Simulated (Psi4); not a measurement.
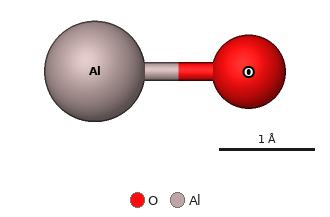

*The input geometry (ball-and-stick view, seen at a tilt). Sticks mark near contacts.*

Bond lengths as drawn: Al–O 1.62 Å.

# AlO: single-point calculation

The run: single-point calculation of AlO (oxoaluminum), multiplicity 2. Method and program: wB97X-D/def2-TZVPD, UKS (Psi4 1.11).

The geometry comes from this level: PBE0-D4/def2-TZVP.

**Output**
```
=> Loading Basis Set <=

    Name: DEF2-TZVPD
    Role: ORBITAL
    Keyword: BASIS

   => WB97X-D: Empirical Dispersion <=

    Chai and Head-Gordon Dispersion Correction

        s6 =       1.000000

         ---------------------------------------------------------
                                   SCF
                              UKS Reference
                        1 Threads,   1525 MiB Core
         ---------------------------------------------------------

  ==> Geometry <==

    Molecular point group: c1
    Full point group: C_inf_v

    Geometry (in Angstrom), charge = 0, multiplicity = 2:

       Center              X                  Y                   Z               Mass
    ------------   -----------------  -----------------  -----------------  -----------------
         O            0.000000000000     0.000000000000    -1.017001665941    15.994914619570
         AL           0.000000000000     0.000000000000     0.602888334059    26.981538530000

  Running in c1 symmetry.

  Rotational constants: A = ************  B =      0.63975  C =      0.63975 [cm^-1]
  Rotational constants: A = ************  B =  19179.09385  C =  19179.09385 [MHz]
  Nuclear repulsion =   33.974177203192809

  Charge       = 0
  Multiplicity = 2
  Electrons    = 21
  Nalpha       = 11
  Nbeta        = 10

  ==> Algorithm <==

  SCF Algorithm Type is PK.
  DIIS enabled.
  MOM disabled.
  Fractional occupation disabled.
  Guess Type is SAD.
  Energy threshold   = 1.00e-06
  Density threshold  = 1.00e-06
  Integral threshold = 1.00e-12

  ==> Primary Basis <==

  Basis Set: DEF2-TZVPD
    Blend: DEF2-TZVPD
    Number of shells: 29
    Number of basis functions: 83
    Number of Cartesian functions: 95
    Spherical Harmonics?: true
    Max angular momentum: 3

  ==> DFT Potential <==

   => LibXC <=

    Version 7.1.2

   => Composite Functional: WB97X-D <=

    wB97X-D Hyb-GGA Exchange-Correlation Functional

    Deriv               =              1
    GGA                 =           TRUE
    Meta                =          FALSE

    Exchange Hybrid     =           TRUE
    MP2 Hybrid          =          FALSE

   => Exchange-Correlation Functionals <=

    1.0000   wB97X-D range-separated functional

   => Exact (HF) Exchange <=

    0.7780            HF,LR [omega = 0.2000]
    0.2220               HF

   => LibXC Density Thresholds  <==

    XC_HYB_GGA_XC_WB97X_D:  1.00E-14

   => Molecular Quadrature <=

    Radial Scheme          =       TREUTLER
    Pruning Scheme         =           NONE
    Nuclear Scheme         =       TREUTLER

    Blocking Scheme        =         OCTREE
    BS radius alpha        =              1
    Pruning alpha          =              1
    Radial Points          =             99
    Spherical Points       =            590
    Total Points           =         113618
    Total Blocks           =            959
    Max Points             =            255
    Max Functions          =             82
    Weights Tolerance      =       1.00E-15

  ==> Integral Setup <==

  Using in-core PK algorithm.
   Calculation information:
      Number of atoms:                   2
      Number of AO shells:              29
      Number of primitives:             52
      Number of atomic orbitals:        95
      Number of basis functions:        83

      Integral cutoff                 1.00e-12
      Number of threads:                 1

  Performing in-core PK
  Using 18233523 doubles for integral storage.
  We computed 93017 shell quartets total.
  Whereas there are 94830 unique shell quartets.

  Computing range-separated integrals for PK
  We computed 93017 wK shell quartets total.
  Whereas there are 94830 wK unique shell quartets.

  ==> DiskJK: Disk-Based J/K Matrices <==

    J tasked:                  Yes
    K tasked:                  Yes
    wK tasked:                 Yes
    Omega:               2.000E-01
    Memory [MiB]:              901
    Schwarz Cutoff:          1E-12

  Cached 100.0% of DFT collocation blocks in 0.237 [GiB].

  Minimum eigenvalue in the overlap matrix is 9.0115041589E-04.
  Reciprocal condition number of the overlap matrix is 1.7731101975E-04.
    Using symmetric orthogonalization.

  ==> Pre-Iterations <==

  SCF Guess: Superposition of Atomic Densities via on-the-fly atomic UHF (no occupation information).

   -------------------------
    Irrep   Nso     Nmo
   -------------------------
     A         83      83
   -------------------------
    Total      83      83
   -------------------------

  ==> Iterations <==

                        Total Energy        Delta E     RMS |[F,P]|

   @UKS iter SAD:  -316.78827224193600   -3.16788e+02   0.00000e+00
   @UKS iter   1:  -317.19194514191935   -4.03673e-01   1.18256e-02 DIIS/ADIIS
   @UKS iter   2:  -312.96131586851044    4.23063e+00   3.03664e-02 DIIS/ADIIS
   @UKS iter   3:  -317.59268894137978   -4.63137e+00   2.32173e-03 DIIS/ADIIS
   @UKS iter   4:  -317.60398068252061   -1.12917e-02   1.25165e-03 DIIS/ADIIS
   @UKS iter   5:  -317.60790374943821   -3.92307e-03   7.23943e-04 DIIS/ADIIS
   @UKS iter   6:  -317.60985478904843   -1.95104e-03   3.94667e-04 DIIS/ADIIS
   @UKS iter   7:  -317.61117589363766   -1.32110e-03   1.11989e-04 DIIS/ADIIS
   @UKS iter   8:  -317.61165166914185   -4.75776e-04   4.06245e-05 DIIS
   @UKS iter   9:  -317.61175365197255   -1.01983e-04   2.26040e-05 DIIS
   @UKS iter  10:  -317.61175611848552   -2.46651e-06   8.53753e-06 DIIS
   @UKS iter  11:  -317.61175641469447   -2.96209e-07   9.33633e-07 DIIS
  Energy and wave function converged.

  ==> Post-Iterations <==

   Electrons on quadrature grid:
      Nalpha   =   10.9999999651 ; deviation = -3.492e-08
      Nbeta    =    9.9999999658 ; deviation = -3.416e-08
      Ntotal   =   20.9999999309 ; deviation = -6.908e-08

   @Spin Contamination Metric:   1.164452164E-02
   @S^2 Expected:                7.500000000E-01
   @S^2 Observed:                7.616445216E-01
   @S   Expected:                5.000000000E-01
   @S   Observed:                5.000000000E-01

    Orbital Energies [Eh]
    ---------------------

    Alpha Occupied:

       1A    -56.199354     2A    -19.216386     3A     -4.272623
       4A     -2.811697     5A     -2.811697     6A     -2.809760
       7A     -0.990824     8A     -0.464500     9A     -0.374502
      10A     -0.374502    11A     -0.353820

    Alpha Virtual:

      12A      0.005067    13A      0.005067    14A      0.057586
      15A      0.061080    16A      0.114082    17A      0.114082
      18A      0.124185    19A      0.126038    20A      0.126038
      21A      0.174388    22A      0.174388    23A      0.175700
      24A      0.286331    25A      0.295115    26A      0.295115
      27A      0.297329    28A      0.297330    29A      0.314617
      30A      0.373106    31A      0.373106    32A      0.375859
      33A      0.512998    34A      0.512998    35A      0.574181
      36A      0.612274    37A      0.612274    38A      0.640831
      39A      0.788216    40A      0.788216    41A      0.807853
      42A      0.807853    43A      0.823424    44A      0.867502
      45A      0.867502    46A      0.897826    47A      0.897826
      48A      0.930852    49A      0.930852    50A      0.962908
      51A      1.070162    52A      1.070162    53A      1.182332
      54A      1.299876    55A      1.861211    56A      1.861211
      57A      2.030910    58A      2.030910    59A      2.127546
      60A      2.139339    61A      2.139339    62A      2.388906
      63A      2.874369    64A      2.874369    65A      3.220533
      66A      3.637228    67A      5.280420    68A      5.280420
      69A      5.292248    70A      5.292249    71A      5.350175
      72A      5.350175    73A      5.411714    74A      6.511639
      75A      6.511642    76A      6.650943    77A      6.650943
      78A      6.885036    79A      7.332556    80A      9.344401
      81A      9.344401    82A      9.681639    83A     43.665412

    Beta Occupied:

       1A    -56.197143     2A    -19.205926     3A     -4.270137
       4A     -2.810232     5A     -2.810232     6A     -2.803367
       7A     -0.955438     8A     -0.393042     9A     -0.361624
      10A     -0.361624

    Beta Virtual:

      11A     -0.108054    12A      0.017776    13A      0.017776
      14A      0.066653    15A      0.080066    16A      0.115838
      17A      0.115838    18A      0.130991    19A      0.141681
      20A      0.141681    21A      0.178900    22A      0.178900
      23A      0.198174    24A      0.296153    25A      0.301523
      26A      0.301523    27A      0.304709    28A      0.304709
      29A      0.320574    30A      0.371919    31A      0.371919
      32A      0.379323    33A      0.511779    34A      0.511779
      35A      0.582608    36A      0.615982    37A      0.615982
      38A      0.642036    39A      0.793840    40A      0.793840
      41A      0.811168    42A      0.811168    43A      0.846276
      44A      0.873058    45A      0.873058    46A      0.913676
      47A      0.913676    48A      0.940249    49A      0.940249
      50A      0.973621    51A      1.075786    52A      1.075786
      53A      1.195160    54A      1.315199    55A      1.865308
      56A      1.865308    57A      2.045506    58A      2.045506
      59A      2.150383    60A      2.155877    61A      2.155877
      62A      2.415677    63A      2.885226    64A      2.885226
      65A      3.247911    66A      3.665990    67A      5.285404
      68A      5.285404    69A      5.313641    70A      5.313641
      71A      5.382063    72A      5.382063    73A      5.447446
      74A      6.524425    75A      6.524426    76A      6.688724
      77A      6.688724    78A      6.926767    79A      7.337825
      80A      9.346957    81A      9.346957    82A      9.689705
      83A     43.675831

    Final Occupation by Irrep:
              A
    DOCC [    10 ]
    SOCC [     1 ]
    NA   [    11 ]
    NB   [    10 ]

  @UKS Final Energy:  -317.61175641469447

   => Energetics <=

    Nuclear Repulsion Energy =             33.9741772031928093
    One-Electron Energy =                -508.9021803540741189
    Two-Electron Energy =                 176.8594506539420479
    DFT Exchange-Correlation Energy =     -19.5431975171984824
    Empirical Dispersion Energy =          -0.0000064005566653
    VV10 Nonlocal Energy =                  0.0000000000000000
    Total Energy =                       -317.6117564146944119

  UHF NO Occupations:
  HONO-2 :    9  A 1.9997081
  HONO-1 :   10  A 1.9948545
  HONO-0 :   11  A 1.0000000
  LUNO+0 :   12  A 0.0051455
  LUNO+1 :   13  A 0.0002919
  LUNO+2 :   14  A 0.0002919
  LUNO+3 :   15  A 0.0001030

Computation Completed

Properties will be evaluated at   0.000000,   0.000000,   0.000000 [a0]

Properties computed using the SCF density matrix

 Multipole Moments:

 ------------------------------------------------------------------------------------
     Multipole            Electronic (a.u.)      Nuclear  (a.u.)        Total (a.u.)
 ------------------------------------------------------------------------------------

 L = 1.  Multiply by 2.5417464519 to convert [e a0] to [Debye]
 Dipole X            :         -0.0000000            0.0000000           -0.0000000
 Dipole Y            :          0.0000000            0.0000000            0.0000000
 Dipole Z            :          2.2828220           -0.5640171            1.7188049
 Magnitude           :                                                    1.7188049

 ------------------------------------------------------------------------------------

	total time  =          9 seconds =       0.15 minutes
```

This output came from the following input.

**The input (alo.py)**
```python
import psi4

psi4.set_memory(1600000000)
psi4.set_num_threads(1)
psi4.core.set_output_file('run.log', False)

mol = psi4.geometry("""
0 2
O      0.000000     0.000000    -0.024920
Al     0.000000     0.000000     1.594970
units angstrom
symmetry c1
""")

psi4.set_options({
    'basis': 'def2-TZVPD',
    'reference': 'uks',
    'puream': True,
    'scf_type': 'pk',
    'dft_radial_points': 99,
    'dft_spherical_points': 590,
    'maxiter': 100,
})

energy_value = psi4.energy("wb97x-d", molecule=mol)
print(f'total energy {energy_value:.8f} hartree = {energy_value * 27.211386:.5f} eV')
for k, v in sorted(psi4.core.scalar_variables().items()):
    print(f'{k:45s} {v:18.10f}')
```

Launch command:
```bash
python alo.py
```

**Results in brief**

```tsv
quantity	value
outcome	converged
total energy	−317.611756 hartree
dispersion energy	−0.000006 hartree
basis functions	83
⟨S²⟩	0.762
dipole moment	4.37 D
hardware	1 thread of Intel Xeon @ 2.70GHz, 189 GiB of memory available, shared host
wall time	11 s
peak memory	0.6 GiB
```
